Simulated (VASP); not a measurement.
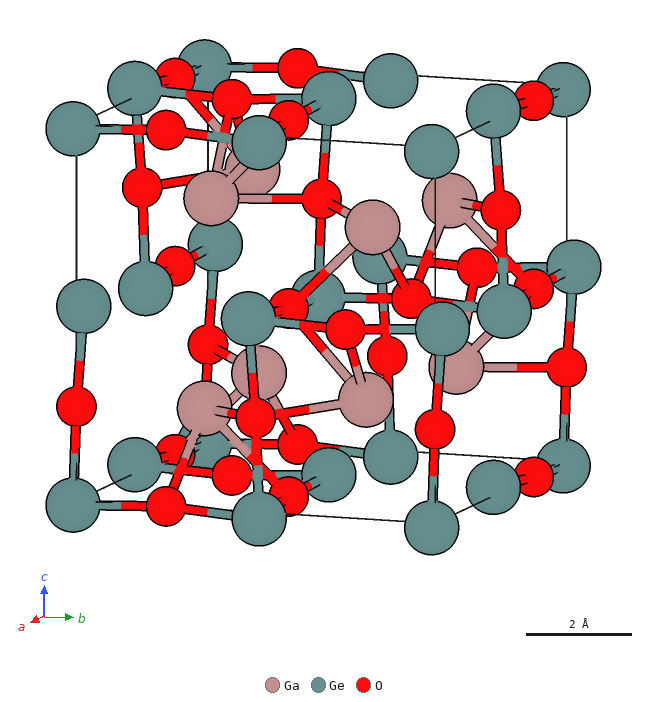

*The structure as given in the input (ball-and-stick view of the cell 2 times as large as that of the calculation, set on its symmetry axes, seen slightly off an axis).*

Near neighbours in the crystal (not all of them lie inside the picture): Ga has 3 O at 2.34 Å; Ge has 3 O at 1.95 Å; O has 2 Ga at 2.34 Å and 2 Ge at 1.95 Å.

# Run report: Ga2Ge2O3, geometry relaxation (part 1 of 7)

System: Ga2Ge2O3 (14 atoms in the cell).
Method: Kohn-Sham DFT of a periodic cell, PBE, VASP PAW PBE potentials, recommended, no spin polarisation (VASP 6.6.1).

The structure was built on a prototype by a generator; it need not be a known phase. The run did not end well.

OSZICAR
```
N       E                     dE             d eps       ncg     rms          rms(c)
DAV:   1     0.232548664265E+04    0.23255E+04   -0.56255E+04   848   0.389E+03
DAV:   2     0.562075697730E+03   -0.17634E+04   -0.16356E+04   704   0.119E+03
DAV:   3     0.340322870732E+01   -0.55867E+03   -0.52454E+03   792   0.327E+02
DAV:   4    -0.735805914863E+02   -0.76984E+02   -0.74189E+02   816   0.128E+02
DAV:   5    -0.790346719172E+02   -0.54541E+01   -0.53945E+01   984   0.346E+01    0.194E+01
RMM:   6    -0.682241460340E+02    0.10811E+02   -0.38297E+01   880   0.182E+01    0.540E+00
RMM:   7    -0.686049208729E+02   -0.38077E+00   -0.74556E+00  1039   0.801E+00    0.432E+00
RMM:   8    -0.687419438531E+02   -0.13702E+00   -0.16927E+00   914   0.479E+00    0.340E+00
RMM:   9    -0.684362728701E+02    0.30567E+00   -0.72882E-01  1067   0.256E+00    0.413E-01
RMM:  10    -0.684762019627E+02   -0.39929E-01   -0.43397E-01  1088   0.144E+00    0.685E-01
RMM:  11    -0.684712105204E+02    0.49914E-02   -0.74370E-02  1050   0.659E-01    0.206E-01
RMM:  12    -0.684730739517E+02   -0.18634E-02   -0.27261E-02   891   0.367E-01    0.650E-02
RMM:  13    -0.684738068184E+02   -0.73287E-03   -0.98125E-03   755   0.204E-01    0.435E-02
RMM:  14    -0.684740992850E+02   -0.29247E-03   -0.32531E-03   747   0.120E-01    0.460E-02
RMM:  15    -0.684742032330E+02   -0.10395E-03   -0.15207E-03   591   0.757E-02    0.144E-02
RMM:  16    -0.684742659662E+02   -0.62733E-04   -0.73578E-04   515   0.492E-02
   1 F= -.68474266E+02 E0= -.68472962E+02  d E =-.684743E+02
       N       E                     dE             d eps       ncg     rms          rms(c)
DAV:   1    -0.963453058440E+02   -0.27871E+02   -0.49203E+02  1016   0.228E+02    0.322E+01
RMM:   2    -0.745782342419E+02    0.21767E+02   -0.44926E+01   921   0.403E+01    0.140E+01
RMM:   3    -0.701644031106E+02    0.44138E+01   -0.13935E+01   929   0.237E+01    0.522E+00
RMM:   4    -0.694228591537E+02    0.74154E+00   -0.28163E+00   980   0.728E+00    0.132E+00
RMM:   5    -0.693662239007E+02    0.56635E-01   -0.68817E-01   953   0.422E+00    0.578E-01
RMM:   6    -0.693831821769E+02   -0.16958E-01   -0.20934E-01  1087   0.190E+00    0.263E-01
RMM:   7    -0.693881954687E+02   -0.50133E-02   -0.67955E-02   970   0.911E-01    0.131E-01
RMM:   8    -0.693896736142E+02   -0.14781E-02   -0.21339E-02   931   0.514E-01    0.639E-02
RMM:   9    -0.693902632298E+02   -0.58962E-03   -0.78348E-03   980   0.305E-01    0.244E-02
RMM:  10    -0.693906163496E+02   -0.35312E-03   -0.38264E-03   737   0.150E-01    0.305E-02
RMM:  11    -0.693907228002E+02   -0.10645E-03   -0.11466E-03   583   0.991E-02    0.442E-02
RMM:  12    -0.693907594615E+02   -0.36661E-04   -0.55392E-04   525   0.625E-02
   2 F= -.69390759E+02 E0= -.69390758E+02  d E =-.916493E+00
       N       E                     dE             d eps       ncg     rms          rms(c)
DAV:   1    -0.695966570370E+02   -0.20593E+00   -0.30671E+00  1032   0.141E+01    0.290E+00
RMM:   2    -0.694309335329E+02    0.16572E+00   -0.42097E-01   899   0.333E+00    0.117E+00
RMM:   3    -0.694021036023E+02    0.28830E-01   -0.64062E-02   932   0.149E+00    0.545E-01
RMM:   4    -0.693940412105E+02    0.80624E-02   -0.21600E-02   904   0.635E-01    0.123E-01
RMM:   5    -0.693938079028E+02    0.23331E-03   -0.61959E-03   937   0.430E-01    0.619E-02
RMM:   6    -0.693939579354E+02   -0.15003E-03   -0.19447E-03   905   0.185E-01    0.387E-02
RMM:   7    -0.693940060093E+02   -0.48074E-04   -0.48756E-04   622   0.101E-01
   3 F= -.69394006E+02 E0= -.69394003E+02  d E =-.919740E+00
       N       E                     dE             d eps       ncg     rms          rms(c)
DAV:   1    -0.730674088836E+02   -0.36735E+01   -0.33576E+02  1152   0.116E+02    0.115E+01
RMM:   2    -0.705780870036E+02    0.24893E+01   -0.10546E+01   904   0.201E+01    0.481E+00
RMM:   3    -0.701375822353E+02    0.44050E+00   -0.28155E+00   900   0.106E+01    0.160E+00
RMM:   4    -0.700904039600E+02    0.47178E-01   -0.77283E-01  1080   0.386E+00    0.482E-01
RMM:   5    -0.700902355007E+02    0.16846E-03   -0.10800E-01  1038   0.159E+00    0.313E-01
RMM:   6    -0.700902161483E+02    0.19352E-04   -0.26827E-02  1028   0.703E-01    0.150E-01
RMM:   7    -0.700906996839E+02   -0.48354E-03   -0.92181E-03  1004   0.381E-01    0.507E-02
RMM:   8    -0.700908651560E+02   -0.16547E-03   -0.24090E-03   910   0.202E-01    0.269E-02
RMM:   9    -0.700909164687E+02   -0.51313E-04   -0.89071E-04   678   0.109E-01
   4 F= -.70090916E+02 E0= -.70090916E+02  d E =-.696910E+00
       N       E                     dE             d eps       ncg     rms          rms(c)
DAV:   1    -0.736829920042E+02   -0.35921E+01   -0.44421E+02  1128   0.139E+02    0.127E+01
RMM:   2    -0.708632314212E+02    0.28198E+01   -0.15759E+01   897   0.241E+01    0.537E+00
RMM:   3    -0.704046952594E+02    0.45854E+00   -0.44965E+00   896   0.130E+01    0.161E+00
RMM:   4    -0.703774359109E+02    0.27259E-01   -0.11267E+00  1079   0.448E+00    0.557E-01
RMM:   5    -0.703825443974E+02   -0.51085E-02   -0.16488E-01  1147   0.182E+00    0.341E-01
RMM:   6    -0.703825051330E+02    0.39264E-04   -0.36238E-02  1057   0.904E-01    0.151E-01
RMM:   7    -0.703832603494E+02   -0.75522E-03   -0.10087E-02  1151   0.400E-01    0.584E-02
RMM:   8    -0.703835437465E+02   -0.28340E-03   -0.38314E-03   955   0.228E-01    0.388E-02
RMM:   9    -0.703835782630E+02   -0.34517E-04   -0.10312E-03   697   0.108E-01    0.164E-02
RMM:  10    -0.703836057343E+02   -0.27471E-04   -0.45735E-04   549   0.743E-02
   5 F= -.70383606E+02 E0= -.70383606E+02  d E =-.989600E+00
       N       E                     dE             d eps       ncg     rms          rms(c)
DAV:   1    -0.708456612218E+02   -0.46208E+00   -0.23295E+01   848   0.299E+01    0.435E+00
RMM:   2    -0.705039722424E+02    0.34169E+00   -0.14047E+00   906   0.767E+00    0.191E+00
RMM:   3    -0.704443288004E+02    0.59643E-01   -0.50170E-01   902   0.432E+00    0.577E-01
RMM:   4    -0.704391904952E+02    0.51383E-02   -0.11031E-01  1077   0.149E+00    0.224E-01
RMM:   5    -0.704394716002E+02   -0.28110E-03   -0.17894E-02  1151   0.557E-01    0.134E-01
RMM:   6    -0.704394060712E+02    0.65529E-04   -0.38701E-03  1000   0.356E-01    0.588E-02
RMM:   7    -0.704395137692E+02   -0.10770E-03   -0.15067E-03   878   0.160E-01    0.266E-02
RMM:   8    -0.704395333871E+02   -0.19618E-04   -0.41275E-04   608   0.839E-02
   6 F= -.70439533E+02 E0= -.70439533E+02  d E =-.559277E-01
       N       E                     dE             d eps       ncg     rms          rms(c)
DAV:   1    -0.706456628369E+02   -0.20615E+00   -0.10172E+01   968   0.193E+01    0.287E+00
RMM:   2    -0.704923392199E+02    0.15332E+00   -0.54818E-01   905   0.469E+00    0.126E+00
RMM:   3    -0.704647858791E+02    0.27553E-01   -0.19728E-01   907   0.266E+00    0.390E-01
RMM:   4    -0.704614663856E+02    0.33195E-02   -0.36445E-02  1081   0.879E-01    0.149E-01
RMM:   5    -0.704615181927E+02   -0.51807E-04   -0.72580E-03  1130   0.344E-01    0.908E-02
RMM:   6    -0.704614554429E+02    0.62750E-04   -0.15806E-03   985   0.225E-01    0.420E-02
RMM:   7    -0.704614768173E+02   -0.21374E-04   -0.49625E-04   683   0.988E-02
   7 F= -.70461477E+02 E0= -.70461477E+02  d E =-.778711E-01
       N       E                     dE             d eps       ncg     rms          rms(c)
DAV:   1    -0.711586818593E+02   -0.69723E+00   -0.40930E+01   928   0.398E+01    0.570E+00
RMM:   2    -0.705772035007E+02    0.58148E+00   -0.25098E+00   907   0.104E+01    0.250E+00
RMM:   3    -0.704770945377E+02    0.10011E+00   -0.88030E-01   899   0.581E+00    0.752E-01
RMM:   4    -0.704689974072E+02    0.80971E-02   -0.19967E-01  1082   0.198E+00    0.297E-01
RMM:   5    -0.704694083896E+02   -0.41098E-03   -0.31385E-02  1146   0.731E-01    0.173E-01
RMM:   6    -0.704693220007E+02    0.86389E-04   -0.68982E-03  1004   0.471E-01    0.743E-02
RMM:   7    -0.704695327899E+02   -0.21079E-03   -0.27307E-03   964   0.212E-01    0.321E-02
RMM:   8    -0.704695757683E+02   -0.42978E-04   -0.75426E-04   715   0.106E-01
   8 F= -.70469576E+02 E0= -.70469576E+02  d E =-.859700E-01
       N       E                     dE             d eps       ncg     rms          rms(c)
DAV:   1    -0.705744751311E+02   -0.10494E+00   -0.53124E+00   976   0.132E+01    0.211E+00
RMM:   2    -0.704895932844E+02    0.84882E-01   -0.27311E-01   904   0.313E+00    0.916E-01
RMM:   3    -0.704742469029E+02    0.15346E-01   -0.90900E-02   911   0.176E+00    0.306E-01
RMM:   4    -0.704719743864E+02    0.22725E-02   -0.15565E-02  1073   0.585E-01    0.106E-01
RMM:   5    -0.704720269406E+02   -0.52554E-04   -0.36471E-03  1055   0.241E-01    0.646E-02
RMM:   6    -0.704720104683E+02    0.16472E-04   -0.62276E-04   830   0.137E-01
   9 F= -.70472010E+02 E0= -.70472010E+02  d E =-.884047E-01
       N       E                     dE             d eps       ncg     rms          rms(c)
DAV:   1    -0.704862363645E+02   -0.14209E-01   -0.40098E+00   760   0.845E+00    0.495E-01
RMM:   2    -0.704924472139E+02   -0.62108E-02   -0.11212E-01   946   0.176E+00    0.211E-01
RMM:   3    -0.704929698933E+02   -0.52268E-03   -0.22014E-02  1052   0.799E-01    0.875E-02
RMM:   4    -0.704929996399E+02   -0.29747E-04   -0.36879E-03  1046   0.323E-01    0.446E-02
RMM:   5    -0.704930440553E+02   -0.44415E-04   -0.10165E-03   863   0.146E-01    0.190E-02
RMM:   6    -0.704930555737E+02   -0.11518E-04   -0.25119E-04   520   0.798E-02
  10 F= -.70493056E+02 E0= -.70493056E+02  d E =-.210451E-01
       N       E                     dE             d eps       ncg     rms          rms(c)
DAV:   1    -0.704732739776E+02    0.19770E-01   -0.36467E+01   808   0.261E+01    0.151E+00
RMM:   2    -0.705301409660E+02   -0.56867E-01   -0.10477E+00   901   0.579E+00    0.637E-01
RMM:   3    -0.705390419596E+02   -0.89010E-02   -0.23735E-01   972   0.272E+00    0.242E-01
RMM:   4    -0.705413657344E+02   -0.23238E-02   -0.53941E-02  1080   0.116E+00    0.158E-01
RMM:   5    -0.705419282526E+02   -0.56252E-03   -0.10993E-02  1081   0.480E-01    0.662E-02
RMM:   6    -0.705421958160E+02   -0.26756E-03   -0.32011E-03   973   0.204E-01    0.457E-02
RMM:   7    -0.705422171374E+02   -0.21321E-04   -0.61861E-04   711   0.114E-01
  11 F= -.70542217E+02 E0= -.70542217E+02  d E =-.702067E-01
       N       E                     dE             d eps       ncg     rms          rms(c)
DAV:   1    -0.702784916870E+02    0.26370E+00   -0.14839E+02   856   0.553E+01    0.300E+00
RMM:   2    -0.705296722891E+02   -0.25118E+00   -0.44663E+00   894   0.123E+01    0.128E+00
RMM:   3    -0.705703160789E+02   -0.40644E-01   -0.10027E+00   942   0.570E+00    0.471E-01
RMM:   4    -0.705832043771E+02   -0.12888E-01   -0.25622E-01  1081   0.229E+00    0.336E-01
RMM:   5    -0.705851090792E+02   -0.19047E-02   -0.45672E-02  1141   0.909E-01    0.128E-01
RMM:   6    -0.705859877340E+02   -0.87865E-03   -0.11596E-02  1083   0.404E-01    0.913E-02
RMM:   7    -0.705860815128E+02   -0.93779E-04   -0.24665E-03   914   0.212E-01    0.225E-02
RMM:   8    -0.705861866874E+02   -0.10517E-03   -0.12259E-03   696   0.120E-01    0.121E-02
RMM:   9    -0.705862037180E+02   -0.17031E-04   -0.31757E-04   534   0.781E-02
  12 F= -.70586204E+02 E0= -.70586204E+02  d E =-.114193E+00
       N       E                     dE             d eps       ncg     rms          rms(c)
DAV:   1    -0.706441438525E+02   -0.57957E-01   -0.22447E+00   976   0.866E+00    0.131E+00
RMM:   2    -0.706118230864E+02    0.32321E-01   -0.11896E-01   906   0.197E+00    0.571E-01
RMM:   3    -0.706052778056E+02    0.65453E-02   -0.33488E-02   911   0.105E+00    0.185E-01
RMM:   4    -0.706043187170E+02    0.95909E-03   -0.53572E-03   982   0.330E-01    0.612E-02
RMM:   5    -0.706043359018E+02   -0.17185E-04   -0.12896E-03   788   0.152E-01    0.368E-02
RMM:   6    -0.706043533333E+02   -0.17431E-04   -0.35910E-04   546   0.959E-02
  13 F= -.70604353E+02 E0= -.70604353E+02  d E =-.181496E-01
       N       E                     dE             d eps       ncg     rms          rms(c)
DAV:   1    -0.710120306482E+02   -0.40769E+00   -0.20160E+01   984   0.255E+01    0.400E+00
RMM:   2    -0.707111754814E+02    0.30086E+00   -0.10867E+00   904   0.579E+00    0.171E+00
RMM:   3    -0.706522223357E+02    0.58953E-01   -0.27199E-01   925   0.295E+00    0.590E-01
RMM:   4    -0.706427380475E+02    0.94843E-02   -0.49099E-02  1010   0.982E-01    0.185E-01
RMM:   5    -0.706428016717E+02   -0.63624E-04   -0.10022E-02  1050   0.464E-01    0.977E-02
RMM:   6    -0.706429932799E+02   -0.19161E-03   -0.25085E-03   904   0.206E-01    0.488E-02
RMM:   7    -0.706430174468E+02   -0.24167E-04   -0.69324E-04   722   0.108E-01
  14 F= -.70643017E+02 E0= -.70643017E+02  d E =-.568137E-01
       N       E                     dE             d eps       ncg     rms          rms(c)
DAV:   1    -0.721358114464E+02   -0.14928E+01   -0.79846E+01   984   0.495E+01    0.814E+00
RMM:   2    -0.709115741488E+02    0.12242E+01   -0.46484E+00   908   0.119E+01    0.343E+00
RMM:   3    -0.706796226301E+02    0.23195E+00   -0.10788E+00   938   0.570E+00    0.126E+00
RMM:   4    -0.706372892962E+02    0.42333E-01   -0.20183E-01   999   0.202E+00    0.381E-01
RMM:   5    -0.706378487597E+02   -0.55946E-03   -0.43289E-02  1026   0.103E+00    0.201E-01
RMM:   6    -0.706386574163E+02   -0.80866E-03   -0.10659E-02  1108   0.435E-01    0.113E-01
RMM:   7    -0.706387759377E+02   -0.11852E-03   -0.24905E-03   853   0.195E-01    0.495E-02
RMM:   8    -0.706387719569E+02    0.39808E-05   -0.10123E-03   747   0.116E-01    0.162E-02
RMM:   9    -0.706387909152E+02   -0.18958E-04   -0.35113E-04   552   0.660E-02
  15 F= -.70638791E+02 E0= -.70638791E+02  d E =-.525872E-01
       N       E                     dE             d eps       ncg     rms          rms(c)
DAV:   1    -0.710138908873E+02   -0.37512E+00   -0.21312E+01   968   0.283E+01    0.396E+00
RMM:   2    -0.707252343746E+02    0.28866E+00   -0.11436E+00   910   0.654E+00    0.179E+00
RMM:   3    -0.706632213360E+02    0.62013E-01   -0.40288E-01   913   0.377E+00    0.512E-01
RMM:   4    -0.706551156377E+02    0.81057E-02   -0.52361E-02   971   0.111E+00    0.220E-01
RMM:   5    -0.706549888322E+02    0.12681E-03   -0.12845E-02   971   0.501E-01    0.122E-01
RMM:   6    -0.706549846886E+02    0.41436E-05   -0.32323E-03   957   0.327E-01    0.587E-02
RMM:   7    -0.706550271331E+02   -0.42445E-04   -0.11959E-03   816   0.156E-01    0.287E-02
RMM:   8    -0.706550337546E+02   -0.66215E-05   -0.29719E-04   531   0.868E-02
  16 F= -.70655034E+02 E0= -.70655034E+02  d E =-.688300E-01
       N       E                     dE             d eps       ncg     rms          rms(c)
DAV:   1    -0.706643618731E+02   -0.93347E-02   -0.84341E+00   848   0.133E+01    0.112E+00
RMM:   2    -0.706681986910E+02   -0.38368E-02   -0.31716E-01   894   0.305E+00    0.509E-01
RMM:   3    -0.706664229363E+02    0.17758E-02   -0.58029E-02   931   0.129E+00    0.200E-01
RMM:   4    -0.706660945091E+02    0.32843E-03   -0.11952E-02  1031   0.504E-01    0.658E-02
RMM:   5    -0.706662674055E+02   -0.17290E-03   -0.27155E-03   866   0.195E-01    0.452E-02
RMM:   6    -0.706663064225E+02   -0.39017E-04   -0.67421E-04   655   0.107E-01
  17 F= -.70666306E+02 E0= -.70666306E+02  d E =-.112727E-01
       N       E                     dE             d eps       ncg     rms          rms(c)
DAV:   1    -0.706663611780E+02   -0.93773E-04   -0.71796E-02   848   0.121E+00    0.105E-01
RMM:   2    -0.706664104505E+02   -0.49272E-04   -0.28648E-03   873   0.301E-01    0.509E-02
RMM:   3    -0.706663908966E+02    0.19554E-04   -0.63250E-04   711   0.143E-01
  18 F= -.70666391E+02 E0= -.70666391E+02  d E =-.113571E-01
       N       E                     dE             d eps       ncg     rms          rms(c)
DAV:   1    -0.706663494658E+02    0.60985E-04   -0.30704E-02   912   0.774E-01    0.673E-02
RMM:   2    -0.706663781009E+02   -0.28635E-04   -0.12240E-03   790   0.191E-01    0.294E-02
RMM:   3    -0.706663711075E+02    0.69933E-05   -0.22151E-04   480   0.800E-02
  19 F= -.70666371E+02 E0= -.70666371E+02  d E =-.113374E-01
       N       E                     dE             d eps       ncg     rms          rms(c)
DAV:   1    -0.706663878633E+02   -0.97624E-05   -0.76234E-03   784   0.381E-01    0.327E-02
RMM:   2    -0.706663977083E+02   -0.98450E-05   -0.32181E-04   664   0.952E-02
  20 F= -.70666398E+02 E0= -.70666398E+02  d E =-.113640E-01
       N       E                     dE             d eps       ncg     rms          rms(c)
DAV:   1    -0.706719874891E+02   -0.55996E-02   -0.24825E+00   776   0.639E+00    0.502E-01
RMM:   2    -0.706752602619E+02   -0.32728E-02   -0.85334E-02   915   0.148E+00    0.211E-01
RMM:   3    -0.706751445634E+02    0.11570E-03   -0.14631E-02   994   0.624E-01    0.811E-02
RMM:   4    -0.706750450075E+02    0.99556E-04   -0.25709E-03  1025   0.251E-01    0.320E-02
RMM:   5    -0.706750737258E+02   -0.28718E-04   -0.66133E-04   706   0.117E-01
  21 F= -.70675074E+02 E0= -.70675074E+02  d E =-.867602E-02
       N       E                     dE             d eps       ncg     rms          rms(c)
DAV:   1    -0.706699820741E+02    0.50629E-02   -0.22395E+01   752   0.194E+01    0.151E+00
RMM:   2    -0.707021738733E+02   -0.32192E-01   -0.81037E-01   894   0.479E+00    0.655E-01
RMM:   3    -0.707023650755E+02   -0.19120E-03   -0.15483E-01   948   0.215E+00    0.229E-01
RMM:   4    -0.707035823648E+02   -0.12173E-02   -0.42647E-02  1066   0.901E-01    0.127E-01
RMM:   5    -0.707038162568E+02   -0.23389E-03   -0.66183E-03  1046   0.346E-01    0.549E-02
RMM:   6    -0.707039728275E+02   -0.15657E-03   -0.19114E-03   943   0.166E-01    0.372E-02
RMM:   7    -0.707039869358E+02   -0.14108E-04   -0.45881E-04   656   0.920E-02
  22 F= -.70703987E+02 E0= -.70703987E+02  d E =-.375892E-01
       N       E                     dE             d eps       ncg     rms          rms(c)
DAV:   1    -0.705817343247E+02    0.12224E+00   -0.89622E+01   784   0.396E+01    0.302E+00
RMM:   2    -0.707502941584E+02   -0.16856E+00   -0.36966E+00   896   0.105E+01    0.132E+00
RMM:   3    -0.707573353200E+02   -0.70412E-02   -0.68287E-01   943   0.462E+00    0.454E-01
RMM:   4    -0.707684328149E+02   -0.11097E-01   -0.22776E-01  1077   0.194E+00    0.278E-01
RMM:   5    -0.707686375926E+02   -0.20478E-03   -0.28334E-02  1122   0.725E-01    0.100E-01
RMM:   6    -0.707691748837E+02   -0.53729E-03   -0.80902E-03   928   0.366E-01    0.652E-02
RMM:   7    -0.707693184923E+02   -0.14361E-03   -0.21821E-03   912   0.182E-01    0.280E-02
RMM:   8    -0.707693715544E+02   -0.53062E-04   -0.75570E-04   688   0.972E-02
  23 F= -.70769372E+02 E0= -.70769372E+02  d E =-.102974E+00
       N       E                     dE             d eps       ncg     rms          rms(c)
DAV:   1    -0.696342835846E+02    0.11350E+01   -0.35989E+02   760   0.831E+01    0.607E+00
RMM:   2    -0.707175360328E+02   -0.10833E+01   -0.19374E+01   890   0.238E+01    0.273E+00
RMM:   3    -0.708381079154E+02   -0.12057E+00   -0.36568E+00   965   0.102E+01    0.111E+00
RMM:   4    -0.708834685827E+02   -0.45361E-01   -0.11062E+00  1063   0.424E+00    0.609E-01
RMM:   5    -0.708849772496E+02   -0.15087E-02   -0.15638E-01  1143   0.163E+00    0.186E-01
RMM:   6    -0.708878153345E+02   -0.28381E-02   -0.34935E-02  1104   0.716E-01    0.116E-01
RMM:   7    -0.708886088950E+02   -0.79356E-03   -0.91340E-03  1004   0.364E-01    0.242E-02
RMM:   8    -0.708888552455E+02   -0.24635E-03   -0.30280E-03   921   0.181E-01    0.148E-02
RMM:   9    -0.708889334843E+02   -0.78239E-04   -0.96835E-04   723   0.995E-02
  24 F= -.70888933E+02 E0= -.70888933E+02  d E =-.222536E+00
```

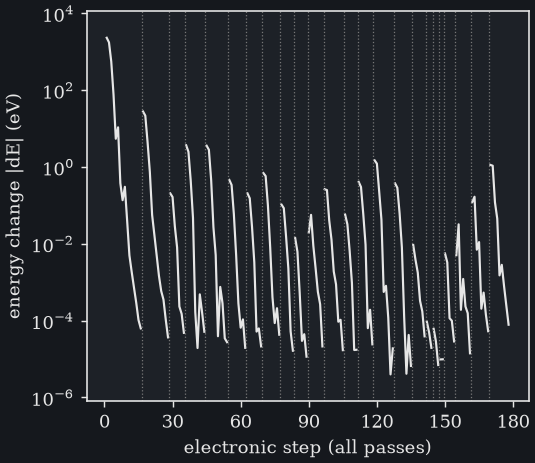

*Convergence of the self-consistent field: energy change |dE| against the electronic step. Each stretch between dotted lines is the SCF of one geometry step of a relaxation.*

The 24 ionic steps take 2 to 16 electronic steps each.

The PBE cell relaxation behind this (14 atoms in its input) lasted 2.5 min of wall time on 4 MPI ranks of Intel Xeon Platinum 8488C (Sapphire Rapids). Command: `mpirun -np 4 vasp_std > vasp.out`. The host was shared, so the time is rough.
